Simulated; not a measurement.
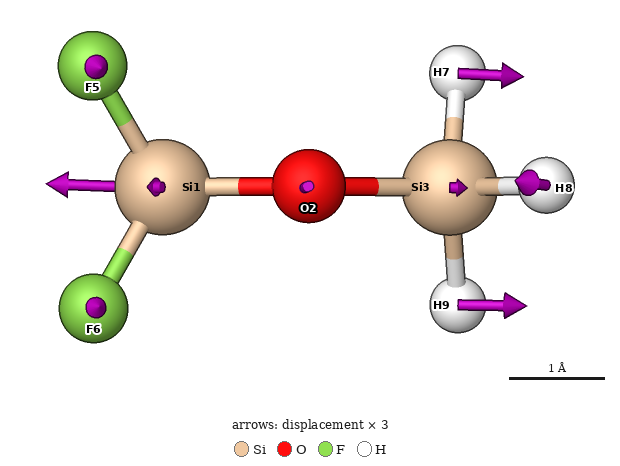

A relaxation of Si$_{2}$H$_{3}$OF$_{3}$. The starting structure is drawn; purple arrows show the displacements, 3 times their true length. The two geometries are superimposed by the best rigid fit.

The picture is a ball-and-stick view, seen face on.

Computed with RKS PBE0-D4/def2-TZVP. Set-up: force threshold 0.005 eV/Å; at most 200 steps.

### Describe the change and its energy.

The energy falls by 0.061 eV in 9 accepted moves (10 points after the start). The largest force component goes from 1.3 to 0.0014 eV/Å. The line search rejected the trial step at point 9 of the run, counted from 0. The forces were under the threshold at step 8 (counted from 0), but the run went on from there. An F atom moves most after the best rigid fit: 0.40 Å. By element the largest moves are F 0.40 Å, O 0.32 Å, H 0.25 Å, Si 0.07 Å. Near-neighbour distances that change, for instance: O–Si 1.683 → 1.646 Å, O–Si 1.617 → 1.585 Å, F–Si 1.561 → 1.569 Å. Among the angles between lasting bonds that change: Si–O–Si 133.9° → 155.2°, O–Si–F 108.9° → 111.5°, O–Si–H 105.4° → 107.5°. The run took about 16 s of wall time on a shared GPU.

Hardware: one NVIDIA H100 GPU, with 4 threads of AMD EPYC 7R13. The host and GPU were shared, and the program was a development build.
